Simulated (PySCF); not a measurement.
**doublet [P2H4]+: levels of theory compared**

We compute a comparison of 6 runs (UB3LYP/6-31G*, UB2PLYP/aug-cc-pVDZ, UB3LYP/aug-cc-pVDZ, UBHLYP/aug-cc-pVDZ, UPBE0/aug-cc-pVDZ, USCS-MP2/aug-cc-pVDZ) of doublet [P2H4]+. Input form: a Python script.

The calculation is run with PySCF 2.14.0.

2 further runs of the same task are left out: 2 set aside as unsound or not needed. Runs told in other sessions of the task aren't counted.

## Step 1: The system as given

The species is [P2H4]+ (6 atoms), meant as a doublet with charge +1. SMILES of the parent species: `PP`. The coordinates come from a PBE0-D4/def2-TZVP relaxation. This is one conformer, not always the lowest. That shape belongs to the parent species and isn't relaxed for this state.

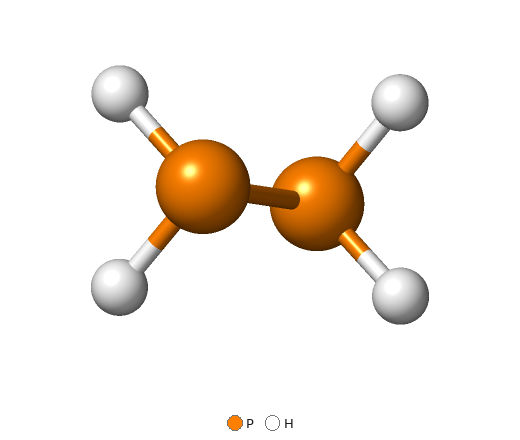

The structure, seen from a chosen angle (phosphorus orange, hydrogen white).

## Step 2: A single-point energy at UB3LYP/6-31G(d) (spherical functions) (run 1)

File calc.py:

```python
from pyscf import gto, dft

mol = gto.Mole()
mol.atom = '''
P        0.365100      -1.048800      -0.082300
P       -0.365200       1.049100       0.078100
H       -0.497000      -1.521600       0.945000
H       -0.572100      -1.392900      -1.094900
H        0.502800       1.524600      -0.942900
H        0.566400       1.389600       1.097000
'''
mol.verbose = 4
mol.spin = 1
mol.basis = '6-31g*'
mol.max_memory = 1860
mol.charge = 1
mol.build()

mf = dft.UKS(mol)
mf.xc = 'b3lyp'
mf.grids.level = 5
mf.conv_tol = 1e-10
mf.kernel()
if not mf.converged:
    mf = mf.newton().run(mf.mo_coeff, mf.mo_occ)

e_final = mf.e_tot
print('E = %.10f Eh' % e_final)
```

On the command line:

```bash
OMP_NUM_THREADS=1 python calc.py
```

What it wrote:

```text
PySCF version 2.14.0

[... 55 lines left out ...]
WARN: HOMO -0.258148429969459 >= LUMO -0.258148429969455
[... 46 lines left out ...]
converged SCF energy = -684.757408188625  <S^2> = 0.75895515  2S+1 = 2.0089352
E = -684.7574081886 Eh
```

Wall time 11 s (1 thread of Arm Neoverse V1, shared host); peak memory 0.28 GiB.

## Step 3: The energy at UB2PLYP/aug-cc-pVDZ (run 2)

File run.py:

```python
from pyscf import gto, dft, mp

system = gto.M(
    atom='''
P        0.365100      -1.048800      -0.082300
P       -0.365200       1.049100       0.078100
H       -0.497000      -1.521600       0.945000
H       -0.572100      -1.392900      -1.094900
H        0.502800       1.524600      -0.942900
H        0.566400       1.389600       1.097000
''',
    basis='aug-cc-pvdz',
    charge=1,
    max_memory=1860,
    verbose=3,
    spin=1,
)

mf = dft.UKS(system, xc='0.53*HF + 0.47*B88, 0.73*LYP')
mf.conv_tol = 1e-10
mf.grids.level = 5
mf.kernel()
if not mf.converged:
    mf = mf.newton().run(mf.mo_coeff, mf.mo_occ)

pt = mp.MP2(mf, frozen=10).run()
e_tot = mf.e_tot + 0.27 * pt.e_corr
print('PT2 part  %.8f' % (0.27 * pt.e_corr))
print('E(%s) = %.9f' % ('B2PLYP', e_tot))
```

On the command line:

```bash
OMP_NUM_THREADS=1 python run.py
```

What it wrote:

```text
converged SCF energy = -684.412724811007  <S^2> = 0.77913144  2S+1 = 2.0289223
E(UMP2) = -684.717015973431  E_corr = -0.304291162423268
E(SCS-UMP2) = -684.724116318392  E_corr = -0.311391507384457
PT2 part  -0.08215861
E(B2PLYP) = -684.494883425
```

It took 28 s on 1 thread of Arm Neoverse V1, shared host; peak memory 0.45 GiB.

Runs 3 to 5 aren't shown in full; the table further down has their settings and results.

## Step 4: The energy at USCS-MP2/aug-cc-pVDZ (run 6)

File calc.py:

```python
from pyscf import gto, mp

mol = gto.M(
    atom=[
    ('P', (0.365100, -1.048800, -0.082300)),
    ('P', (-0.365200, 1.049100, 0.078100)),
    ('H', (-0.497000, -1.521600, 0.945000)),
    ('H', (-0.572100, -1.392900, -1.094900)),
    ('H', (0.502800, 1.524600, -0.942900)),
    ('H', (0.566400, 1.389600, 1.097000)),
],
    max_memory=1860,
    verbose=4,
    basis='aug-cc-pvdz',
    spin=1,
    charge=1,
)

mf = mol.UHF()
mf.conv_tol = 1e-10
mf.kernel()
if not mf.converged:
    mf = mf.newton().run(mf.mo_coeff, mf.mo_occ)

pt = mp.MP2(mf, frozen=10).run()
e_final = mf.e_tot + 1.2 * pt.e_corr_os + pt.e_corr_ss / 3
print('E = %.10f Eh' % e_final)
```

On the command line:

```bash
OMP_NUM_THREADS=1 python calc.py
```

What it wrote:

```text
PySCF version 2.14.0

[... 94 lines left out ...]
converged SCF energy = -683.49331493101  <S^2> = 0.82923001  2S+1 = 2.0777199
[... 1 line left out ...]
******** <class 'pyscf.mp.ump2.UMP2'> ********
nocc = (np.int64(7), np.int64(6)), nmo = (80, 80)
frozen orbitals 10
E(UMP2) = -683.728767912398  E_corr = -0.235452981387961
E(SCS-UMP2) = -683.735875584606  E_corr = -0.242560653596091
E_corr(same-spin) = -0.0461341431570714
E_corr(oppo-spin) = -0.18931883823089
E = -683.7358755846 Eh
```

Run time: 3.6 s. Hardware: 1 thread of Arm Neoverse V1, shared host; peak memory 0.2 GiB.

## Step 5: All runs side by side

```csv
run,level,frozen core orbitals,integration grid,energy (Eh),HOMO energy (eV),LUMO energy (eV),⟨S²⟩,wall time
1,UB3LYP/6-31G* (spherical functions),–,5,-684.757408,-14.12,-11.46,0.759,11 s
2,UB2PLYP/aug-cc-pVDZ,10,5,-684.494883,-15.42,-9.82,0.779,28 s
3,UB3LYP/aug-cc-pVDZ,–,5,-684.805902,-14.08,-11.42,0.760,25 s
4,UBHLYP/aug-cc-pVDZ,–,5,-684.758431,-15.42,-10.22,0.774,26 s
5,UPBE0/aug-cc-pVDZ,–,5,-684.505212,-14.37,-11.13,0.765,26 s
6,USCS-MP2/aug-cc-pVDZ,10,–,-683.735876,-17.27,-7.27,0.829,3.6 s
```

## Step 6: Outcome

| quantity | value |
| --- | --- |
| run 6: total energy | -683.73588 Eh |
| run 6: HOMO energy (Hartree–Fock orbitals) (highest over α and β) | -17.27 eV |
| run 6: LUMO energy (Hartree–Fock orbitals) (lowest over α and β) | -7.27 eV |
| run 6: correlation energy (10 core orbitals frozen) | -242.6 mEh |
| run 6: ⟨S²⟩ of the reference determinant | 0.829 |

What this shows: Totals of different functionals can't be ranked against each other. All runs together took 2 min, the longest 28 s.
